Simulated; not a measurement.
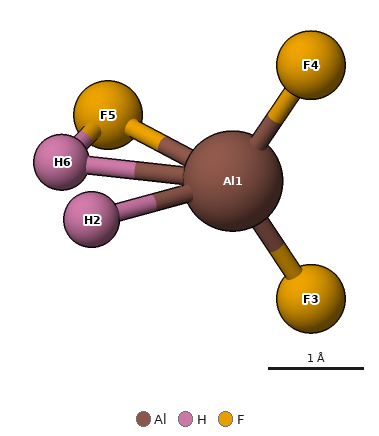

Figure 1. The structure as given in the input (ball-and-stick view, seen at a tilt; atoms are numbered from 1 in the order of the input). Sticks mark near contacts. Bond lengths as drawn: Al–F 1.65 to 1.88 Å, Al–H 1.68 to 1.84 Å and F–H 1.08 Å.

## Run report: AlH2F3, molecular dynamics (part 1 of 3)

The run: molecular dynamics of AlH2F3. Method and program: RKS B3LYP/def2-SVP.

It belongs to a series of runs on one base structure; here: dynamics from the highest image of the converged band. Figures and captions count atoms from 1; the log counts them from 0 in places.

Output:
```
Engine: dft, aarch64-unknown-linux-gnu
Functional definition: B3LYP
  parameter a0 = 0.2
  parameter ax = 0.72
  parameter ac = 0.81
  exchange = (1 - a0 - ax)*slater_x + ax*b88_x + a0*exact_x
  correlation = (1 - ac)*vwn_rpa_c + ac*lyp_c
689 factors; integrals over basis functions are off by at most 3.3e-4 eV
mean field evaluation 1: about -14771.7147 eV, gradient 5.4e1 eV
mean field evaluation 2: about -14763.2100 eV, gradient 9.3e1 eV
mean field evaluation 4: about -14776.1562 eV, gradient 2.4e0 eV
mean field evaluation 8: about -14776.1823 eV, gradient 3.1e-2 eV
mean field -14776.18226626 eV, -543.0146826291 hartree, gradient 9.0e-6 eV, S^2 0.000000; 0 other end points of the search recorded, 0 dependent functions left out
the calculation of the forces begins
reference -14776.18248899 eV, -543.0146908141 hartree; 21, 21 occupied and 49, 49 virtual orbitals, 689 factors
md step     0: t =     0.00 fs  T =   100.0 K  F+E_penalty+E_count = -14776.18226626 eV  E_kin = 0.051704 eV  conserved = -14776.13056226 eV  (24 SCF iters)
these checks for a lower state are left out or cut short: starts, cluster_reference, orbital_swaps, neighbouring_geometries, increment
689 factors; integrals over basis functions are off by at most 3.3e-4 eV
mean field evaluation 16: about -14776.1639 eV, gradient 3.7e-1 eV
mean field -14776.18201678 eV, -543.0146734608 hartree, gradient 9.6e-6 eV, S^2 0.000000; 0 other end points of the search recorded, 0 dependent functions left out
the calculation of the forces begins
reference -14776.18223953 eV, -543.0146816467 hartree; 21, 21 occupied and 49, 49 virtual orbitals, 689 factors
md step     1: t =     0.50 fs  T =    99.5 K  F+E_penalty+E_count = -14776.18201678 eV  E_kin = 0.051455 eV  conserved = -14776.13056155 eV  (21 SCF iters)
[... from here on the SCF iterations and repeated set-up lines of each step are left out, up to the last step ...]
md step     2: t =     1.00 fs  T =    98.2 K  F+E_penalty+E_count = -14776.18131401 eV  E_kin = 0.050755 eV  conserved = -14776.13055911 eV  (21 SCF iters)
md step     3: t =     1.50 fs  T =    96.0 K  F+E_penalty+E_count = -14776.18019860 eV  E_kin = 0.049643 eV  conserved = -14776.13055511 eV  (21 SCF iters)
md step     4: t =     2.00 fs  T =    93.2 K  F+E_penalty+E_count = -14776.17873580 eV  E_kin = 0.048186 eV  conserved = -14776.13054984 eV  (21 SCF iters)
md step     5: t =     2.50 fs  T =    89.9 K  F+E_penalty+E_count = -14776.17701113 eV  E_kin = 0.046468 eV  conserved = -14776.13054361 eV  (21 SCF iters)
md step     6: t =     3.00 fs  T =    86.2 K  F+E_penalty+E_count = -14776.17512500 eV  E_kin = 0.044588 eV  conserved = -14776.13053683 eV  (21 SCF iters)
md step     7: t =     3.50 fs  T =    82.5 K  F+E_penalty+E_count = -14776.17318658 eV  E_kin = 0.042657 eV  conserved = -14776.13052986 eV  (22 SCF iters)
md step     8: t =     4.00 fs  T =    78.9 K  F+E_penalty+E_count = -14776.17130775 eV  E_kin = 0.040785 eV  conserved = -14776.13052307 eV  (20 SCF iters)
md step     9: t =     4.50 fs  T =    75.6 K  F+E_penalty+E_count = -14776.16959747 eV  E_kin = 0.039081 eV  conserved = -14776.13051676 eV  (21 SCF iters)
md step    10: t =     5.00 fs  T =    72.8 K  F+E_penalty+E_count = -14776.16815698 eV  E_kin = 0.037646 eV  conserved = -14776.13051116 eV  (21 SCF iters)
md step    11: t =     5.50 fs  T =    70.7 K  F+E_penalty+E_count = -14776.16707622 eV  E_kin = 0.036570 eV  conserved = -14776.13050640 eV  (21 SCF iters)
md step    12: t =     6.00 fs  T =    69.5 K  F+E_penalty+E_count = -14776.16643156 eV  E_kin = 0.035929 eV  conserved = -14776.13050256 eV  (20 SCF iters)
md step    13: t =     6.50 fs  T =    69.2 K  F+E_penalty+E_count = -14776.16628484 eV  E_kin = 0.035785 eV  conserved = -14776.13049962 eV  (21 SCF iters)
md step    14: t =     7.00 fs  T =    70.0 K  F+E_penalty+E_count = -14776.16668370 eV  E_kin = 0.036186 eV  conserved = -14776.13049750 eV  (21 SCF iters)
md step    15: t =     7.50 fs  T =    71.9 K  F+E_penalty+E_count = -14776.16766291 eV  E_kin = 0.037167 eV  conserved = -14776.13049607 eV  (21 SCF iters)
md step    16: t =     8.00 fs  T =    74.9 K  F+E_penalty+E_count = -14776.16924659 eV  E_kin = 0.038751 eV  conserved = -14776.13049516 eV  (21 SCF iters)
md step    17: t =     8.50 fs  T =    79.2 K  F+E_penalty+E_count = -14776.17145091 eV  E_kin = 0.040956 eV  conserved = -14776.13049459 eV  (22 SCF iters)
md step    18: t =     9.00 fs  T =    84.7 K  F+E_penalty+E_count = -14776.17428726 eV  E_kin = 0.043793 eV  conserved = -14776.13049416 eV  (22 SCF iters)
md step    19: t =     9.50 fs  T =    91.4 K  F+E_penalty+E_count = -14776.17776560 eV  E_kin = 0.047272 eV  conserved = -14776.13049367 eV  (21 SCF iters)
md step    20: t =    10.00 fs  T =    99.4 K  F+E_penalty+E_count = -14776.18189810 eV  E_kin = 0.051405 eV  conserved = -14776.13049290 eV  (23 SCF iters)
md step    21: t =    10.50 fs  T =   108.7 K  F+E_penalty+E_count = -14776.18670291 eV  E_kin = 0.056211 eV  conserved = -14776.13049162 eV  (28 SCF iters)
md step    22: t =    11.00 fs  T =   119.4 K  F+E_penalty+E_count = -14776.19220868 eV  E_kin = 0.061719 eV  conserved = -14776.13049002 eV  (23 SCF iters)
md step    23: t =    11.50 fs  T =   131.5 K  F+E_penalty+E_count = -14776.19845727 eV  E_kin = 0.067970 eV  conserved = -14776.13048706 eV  (28 SCF iters)
md step    24: t =    12.00 fs  T =   145.1 K  F+E_penalty+E_count = -14776.20551026 eV  E_kin = 0.075027 eV  conserved = -14776.13048304 eV  (27 SCF iters)
md step    25: t =    12.50 fs  T =   160.5 K  F+E_penalty+E_count = -14776.21345066 eV  E_kin = 0.082973 eV  conserved = -14776.13047806 eV  (28 SCF iters)
md step    26: t =    13.00 fs  T =   177.8 K  F+E_penalty+E_count = -14776.22238428 eV  E_kin = 0.091912 eV  conserved = -14776.13047225 eV  (27 SCF iters)
md step    27: t =    13.50 fs  T =   197.2 K  F+E_penalty+E_count = -14776.23243809 eV  E_kin = 0.101972 eV  conserved = -14776.13046638 eV  (28 SCF iters)
md step    28: t =    14.00 fs  T =   219.1 K  F+E_penalty+E_count = -14776.24375272 eV  E_kin = 0.113291 eV  conserved = -14776.13046156 eV  (27 SCF iters)
md step    29: t =    14.50 fs  T =   243.7 K  F+E_penalty+E_count = -14776.25646965 eV  E_kin = 0.126010 eV  conserved = -14776.13045928 eV  (26 SCF iters)
md step    30: t =    15.00 fs  T =   271.3 K  F+E_penalty+E_count = -14776.27071391 eV  E_kin = 0.140253 eV  conserved = -14776.13046106 eV  (27 SCF iters)
md step    31: t =    15.50 fs  T =   301.9 K  F+E_penalty+E_count = -14776.28657710 eV  E_kin = 0.156109 eV  conserved = -14776.13046773 eV  (27 SCF iters)
md step    32: t =    16.00 fs  T =   335.8 K  F+E_penalty+E_count = -14776.30411124 eV  E_kin = 0.173633 eV  conserved = -14776.13047834 eV  (27 SCF iters)
md step    33: t =    16.50 fs  T =   373.0 K  F+E_penalty+E_count = -14776.32334784 eV  E_kin = 0.192859 eV  conserved = -14776.13048883 eV  (27 SCF iters)
md step    34: t =    17.00 fs  T =   413.6 K  F+E_penalty+E_count = -14776.34435709 eV  E_kin = 0.213864 eV  conserved = -14776.13049259 eV  (27 SCF iters)
md step    35: t =    17.50 fs  T =   458.1 K  F+E_penalty+E_count = -14776.36734253 eV  E_kin = 0.236861 eV  conserved = -14776.13048169 eV  (28 SCF iters)
md step    36: t =    18.00 fs  T =   507.3 K  F+E_penalty+E_count = -14776.39273725 eV  E_kin = 0.262284 eV  conserved = -14776.13045296 eV  (28 SCF iters)
md step    37: t =    18.50 fs  T =   562.4 K  F+E_penalty+E_count = -14776.42121843 eV  E_kin = 0.290804 eV  conserved = -14776.13041448 eV  (27 SCF iters)
md step    38: t =    19.00 fs  T =   625.0 K  F+E_penalty+E_count = -14776.45354989 eV  E_kin = 0.323162 eV  conserved = -14776.13038793 eV  (27 SCF iters)
md step    39: t =    19.50 fs  T =   695.9 K  F+E_penalty+E_count = -14776.49023263 eV  E_kin = 0.359832 eV  conserved = -14776.13040033 eV  (24 SCF iters)
md step    40: t =    20.00 fs  T =   774.9 K  F+E_penalty+E_count = -14776.53109901 eV  E_kin = 0.400633 eV  conserved = -14776.13046612 eV  (27 SCF iters)
md step    41: t =    20.50 fs  T =   859.8 K  F+E_penalty+E_count = -14776.57511331 eV  E_kin = 0.444541 eV  conserved = -14776.13057278 eV  (26 SCF iters)
md step    42: t =    21.00 fs  T =   947.5 K  F+E_penalty+E_count = -14776.62058211 eV  E_kin = 0.489898 eV  conserved = -14776.13068399 eV  (27 SCF iters)
md step    43: t =    21.50 fs  T =  1034.7 K  F+E_penalty+E_count = -14776.66572347 eV  E_kin = 0.534964 eV  conserved = -14776.13075941 eV  (27 SCF iters)
md step    44: t =    22.00 fs  T =  1118.9 K  F+E_penalty+E_count = -14776.70929609 eV  E_kin = 0.578519 eV  conserved = -14776.13077699 eV  (27 SCF iters)
md step    45: t =    22.50 fs  T =  1199.5 K  F+E_penalty+E_count = -14776.75095429 eV  E_kin = 0.620212 eV  conserved = -14776.13074224 eV  (27 SCF iters)
md step    46: t =    23.00 fs  T =  1277.4 K  F+E_penalty+E_count = -14776.79117521 eV  E_kin = 0.660491 eV  conserved = -14776.13068380 eV  (27 SCF iters)
md step    47: t =    23.50 fs  T =  1354.2 K  F+E_penalty+E_count = -14776.83082408 eV  E_kin = 0.700184 eV  conserved = -14776.13064046 eV  (27 SCF iters)
md step    48: t =    24.00 fs  T =  1431.1 K  F+E_penalty+E_count = -14776.87055704 eV  E_kin = 0.739911 eV  conserved = -14776.13064642 eV  (27 SCF iters)
md step    49: t =    24.50 fs  T =  1507.8 K  F+E_penalty+E_count = -14776.91029293 eV  E_kin = 0.779574 eV  conserved = -14776.13071870 eV  (26 SCF iters)
md step    50: t =    25.00 fs  T =  1582.3 K  F+E_penalty+E_count = -14776.94896325 eV  E_kin = 0.818118 eV  conserved = -14776.13084546 eV  (27 SCF iters)
md step    51: t =    25.50 fs  T =  1651.2 K  F+E_penalty+E_count = -14776.98471037 eV  E_kin = 0.853727 eV  conserved = -14776.13098296 eV  (27 SCF iters)
md step    52: t =    26.00 fs  T =  1710.7 K  F+E_penalty+E_count = -14777.01557820 eV  E_kin = 0.884513 eV  conserved = -14776.13106509 eV  (26 SCF iters)
md step    53: t =    26.50 fs  T =  1759.0 K  F+E_penalty+E_count = -14777.04049870 eV  E_kin = 0.909458 eV  conserved = -14776.13104097 eV  (26 SCF iters)
md step    54: t =    27.00 fs  T =  1796.9 K  F+E_penalty+E_count = -14777.06001579 eV  E_kin = 0.929095 eV  conserved = -14776.13092084 eV  (27 SCF iters)
md step    55: t =    27.50 fs  T =  1828.2 K  F+E_penalty+E_count = -14777.07605964 eV  E_kin = 0.945266 eV  conserved = -14776.13079328 eV  (25 SCF iters)
md step    56: t =    28.00 fs  T =  1856.4 K  F+E_penalty+E_count = -14777.09058198 eV  E_kin = 0.959811 eV  conserved = -14776.13077051 eV  (26 SCF iters)
md step    57: t =    28.50 fs  T =  1881.9 K  F+E_penalty+E_count = -14777.10392158 eV  E_kin = 0.973036 eV  conserved = -14776.13088534 eV  (25 SCF iters)
md step    58: t =    29.00 fs  T =  1901.7 K  F+E_penalty+E_count = -14777.11433710 eV  E_kin = 0.983279 eV  conserved = -14776.13105851 eV  (23 SCF iters)
md step    59: t =    29.50 fs  T =  1910.9 K  F+E_penalty+E_count = -14777.11919718 eV  E_kin = 0.988030 eV  conserved = -14776.13116692 eV  (26 SCF iters)
md step    60: t =    30.00 fs  T =  1906.4 K  F+E_penalty+E_count = -14777.11682194 eV  E_kin = 0.985678 eV  conserved = -14776.13114353 eV  (27 SCF iters)
md step    61: t =    30.50 fs  T =  1888.7 K  F+E_penalty+E_count = -14777.10753892 eV  E_kin = 0.976531 eV  conserved = -14776.13100774 eV  (26 SCF iters)
md step    62: t =    31.00 fs  T =  1861.8 K  F+E_penalty+E_count = -14777.09343275 eV  E_kin = 0.962601 eV  conserved = -14776.13083192 eV  (27 SCF iters)
md step    63: t =    31.50 fs  T =  1830.7 K  F+E_penalty+E_count = -14777.07724645 eV  E_kin = 0.946555 eV  conserved = -14776.13069190 eV  (26 SCF iters)
md step    64: t =    32.00 fs  T =  1799.8 K  F+E_penalty+E_count = -14777.06118507 eV  E_kin = 0.930550 eV  conserved = -14776.13063511 eV  (27 SCF iters)
md step    65: t =    32.50 fs  T =  1770.6 K  F+E_penalty+E_count = -14777.04615159 eV  E_kin = 0.915484 eV  conserved = -14776.13066732 eV  (26 SCF iters)
md step    66: t =    33.00 fs  T =  1742.4 K  F+E_penalty+E_count = -14777.03165271 eV  E_kin = 0.900902 eV  conserved = -14776.13075086 eV  (27 SCF iters)
md step    67: t =    33.50 fs  T =  1712.8 K  F+E_penalty+E_count = -14777.01640625 eV  E_kin = 0.885593 eV  conserved = -14776.13081359 eV  (26 SCF iters)
md step    68: t =    34.00 fs  T =  1680.1 K  F+E_penalty+E_count = -14776.99947865 eV  E_kin = 0.868700 eV  conserved = -14776.13077845 eV  (26 SCF iters)
md step    69: t =    34.50 fs  T =  1645.6 K  F+E_penalty+E_count = -14776.98145655 eV  E_kin = 0.850841 eV  conserved = -14776.13061556 eV  (26 SCF iters)
md step    70: t =    35.00 fs  T =  1613.9 K  F+E_penalty+E_count = -14776.96484925 eV  E_kin = 0.834461 eV  conserved = -14776.13038860 eV  (27 SCF iters)
md step    71: t =    35.50 fs  T =  1591.5 K  F+E_penalty+E_count = -14776.95309040 eV  E_kin = 0.822859 eV  conserved = -14776.13023129 eV  (27 SCF iters)
md step    72: t =    36.00 fs  T =  1582.6 K  F+E_penalty+E_count = -14776.94853614 eV  E_kin = 0.818292 eV  conserved = -14776.13024395 eV  (28 SCF iters)
md step    73: t =    36.50 fs  T =  1587.1 K  F+E_penalty+E_count = -14776.95099995 eV  E_kin = 0.820601 eV  conserved = -14776.13039920 eV  (28 SCF iters)
md step    74: t =    37.00 fs  T =  1600.6 K  F+E_penalty+E_count = -14776.95815445 eV  E_kin = 0.827584 eV  conserved = -14776.13057027 eV  (26 SCF iters)
md step    75: t =    37.50 fs  T =  1618.4 K  F+E_penalty+E_count = -14776.96740546 eV  E_kin = 0.836761 eV  conserved = -14776.13064435 eV  (27 SCF iters)
md step    76: t =    38.00 fs  T =  1638.2 K  F+E_penalty+E_count = -14776.97759255 eV  E_kin = 0.846991 eV  conserved = -14776.13060134 eV  (25 SCF iters)
md step    77: t =    38.50 fs  T =  1661.1 K  F+E_penalty+E_count = -14776.98934589 eV  E_kin = 0.858846 eV  conserved = -14776.13049969 eV  (27 SCF iters)
md step    78: t =    39.00 fs  T =  1690.0 K  F+E_penalty+E_count = -14777.00422286 eV  E_kin = 0.873801 eV  conserved = -14776.13042161 eV  (27 SCF iters)
md step    79: t =    39.50 fs  T =  1727.1 K  F+E_penalty+E_count = -14777.02342768 eV  E_kin = 0.892999 eV  conserved = -14776.13042853 eV  (27 SCF iters)
md step    80: t =    40.00 fs  T =  1772.2 K  F+E_penalty+E_count = -14777.04682911 eV  E_kin = 0.916289 eV  conserved = -14776.13053970 eV  (28 SCF iters)
md step    81: t =    40.50 fs  T =  1821.7 K  F+E_penalty+E_count = -14777.07264473 eV  E_kin = 0.941917 eV  conserved = -14776.13072783 eV  (27 SCF iters)
md step    82: t =    41.00 fs  T =  1870.2 K  F+E_penalty+E_count = -14777.09788800 eV  E_kin = 0.966965 eV  conserved = -14776.13092293 eV  (28 SCF iters)
md step    83: t =    41.50 fs  T =  1911.7 K  F+E_penalty+E_count = -14777.11948163 eV  E_kin = 0.988446 eV  conserved = -14776.13103541 eV  (27 SCF iters)
md step    84: t =    42.00 fs  T =  1943.1 K  F+E_penalty+E_count = -14777.13564313 eV  E_kin = 1.004639 eV  conserved = -14776.13100460 eV  (27 SCF iters)
md step    85: t =    42.50 fs  T =  1964.9 K  F+E_penalty+E_count = -14777.14678112 eV  E_kin = 1.015926 eV  conserved = -14776.13085511 eV  (27 SCF iters)
md step    86: t =    43.00 fs  T =  1981.2 K  F+E_penalty+E_count = -14777.15507873 eV  E_kin = 1.024373 eV  conserved = -14776.13070540 eV  (27 SCF iters)
md step    87: t =    43.50 fs  T =  1996.0 K  F+E_penalty+E_count = -14777.16270496 eV  E_kin = 1.032021 eV  conserved = -14776.13068413 eV  (27 SCF iters)
md step    88: t =    44.00 fs  T =  2009.7 K  F+E_penalty+E_count = -14777.16992422 eV  E_kin = 1.039112 eV  conserved = -14776.13081213 eV  (26 SCF iters)
md step    89: t =    44.50 fs  T =  2018.8 K  F+E_penalty+E_count = -14777.17479255 eV  E_kin = 1.043810 eV  conserved = -14776.13098235 eV  (27 SCF iters)
md step    90: t =    45.00 fs  T =  2018.5 K  F+E_penalty+E_count = -14777.17472606 eV  E_kin = 1.043664 eV  conserved = -14776.13106229 eV  (27 SCF iters)
md step    91: t =    45.50 fs  T =  2006.6 K  F+E_penalty+E_count = -14777.16848550 eV  E_kin = 1.037487 eV  conserved = -14776.13099849 eV  (27 SCF iters)
md step    92: t =    46.00 fs  T =  1984.7 K  F+E_penalty+E_count = -14777.15701842 eV  E_kin = 1.026184 eV  conserved = -14776.13083414 eV  (27 SCF iters)
md step    93: t =    46.50 fs  T =  1957.7 K  F+E_penalty+E_count = -14777.14284636 eV  E_kin = 1.012189 eV  conserved = -14776.13065698 eV  (27 SCF iters)
md step    94: t =    47.00 fs  T =  1930.5 K  F+E_penalty+E_count = -14777.12871708 eV  E_kin = 0.998172 eV  conserved = -14776.13054558 eV  (27 SCF iters)
md step    95: t =    47.50 fs  T =  1906.7 K  F+E_penalty+E_count = -14777.11636120 eV  E_kin = 0.985822 eV  conserved = -14776.13053918 eV  (24 SCF iters)
md step    96: t =    48.00 fs  T =  1886.2 K  F+E_penalty+E_count = -14777.10585903 eV  E_kin = 0.975231 eV  conserved = -14776.13062824 eV  (27 SCF iters)
md step    97: t =    48.50 fs  T =  1866.5 K  F+E_penalty+E_count = -14777.09579646 eV  E_kin = 0.965040 eV  conserved = -14776.13075651 eV  (27 SCF iters)
md step    98: t =    49.00 fs  T =  1843.8 K  F+E_penalty+E_count = -14777.08416980 eV  E_kin = 0.953332 eV  conserved = -14776.13083732 eV  (27 SCF iters)
md step    99: t =    49.50 fs  T =  1816.0 K  F+E_penalty+E_count = -14777.06974167 eV  E_kin = 0.938947 eV  conserved = -14776.13079502 eV  (25 SCF iters)
md step   100: t =    50.00 fs  T =  1784.3 K  F+E_penalty+E_count = -14777.05316918 eV  E_kin = 0.922542 eV  conserved = -14776.13062703 eV  (26 SCF iters)
md step   101: t =    50.50 fs  T =  1753.4 K  F+E_penalty+E_count = -14777.03699458 eV  E_kin = 0.906561 eV  conserved = -14776.13043339 eV  (26 SCF iters)
md step   102: t =    51.00 fs  T =  1728.6 K  F+E_penalty+E_count = -14777.02411655 eV  E_kin = 0.893760 eV  conserved = -14776.13035625 eV  (27 SCF iters)
md step   103: t =    51.50 fs  T =  1712.1 K  F+E_penalty+E_count = -14777.01569003 eV  E_kin = 0.885236 eV  conserved = -14776.13045426 eV  (26 SCF iters)
md step   104: t =    52.00 fs  T =  1701.3 K  F+E_penalty+E_count = -14777.01026913 eV  E_kin = 0.879624 eV  conserved = -14776.13064476 eV  (26 SCF iters)
md step   105: t =    52.50 fs  T =  1690.8 K  F+E_penalty+E_count = -14777.00501418 eV  E_kin = 0.874230 eV  conserved = -14776.13078401 eV  (27 SCF iters)
md step   106: t =    53.00 fs  T =  1676.9 K  F+E_penalty+E_count = -14776.99782724 eV  E_kin = 0.867039 eV  conserved = -14776.13078808 eV  (26 SCF iters)
md step   107: t =    53.50 fs  T =  1659.4 K  F+E_penalty+E_count = -14776.98864240 eV  E_kin = 0.857965 eV  conserved = -14776.13067730 eV  (27 SCF iters)
md step   108: t =    54.00 fs  T =  1641.3 K  F+E_penalty+E_count = -14776.97917136 eV  E_kin = 0.848638 eV  conserved = -14776.13053368 eV  (26 SCF iters)
md step   109: t =    54.50 fs  T =  1627.0 K  F+E_penalty+E_count = -14776.97166122 eV  E_kin = 0.841220 eV  conserved = -14776.13044154 eV  (27 SCF iters)
md step   110: t =    55.00 fs  T =  1619.1 K  F+E_penalty+E_count = -14776.96756692 eV  E_kin = 0.837117 eV  conserved = -14776.13045038 eV  (26 SCF iters)
md step   111: t =    55.50 fs  T =  1617.3 K  F+E_penalty+E_count = -14776.96675425 eV  E_kin = 0.836193 eV  conserved = -14776.13056124 eV  (25 SCF iters)
md step   112: t =    56.00 fs  T =  1618.4 K  F+E_penalty+E_count = -14776.96748377 eV  E_kin = 0.836758 eV  conserved = -14776.13072617 eV  (26 SCF iters)
```

Timing: the B3LYP/def2-SVP dynamics run behind this (6 atoms in its input) took 5 min (wall time) on one thread of Arm Neoverse V2, with a peak memory of 0.12 GiB. Command: `dft run input.yaml --threads 1 --pin off --max-ram 2048MiB --backend cpu --events-out ev --progress --plain --runs-dir out`. The host was shared, so the time is rough. The program was a development build.
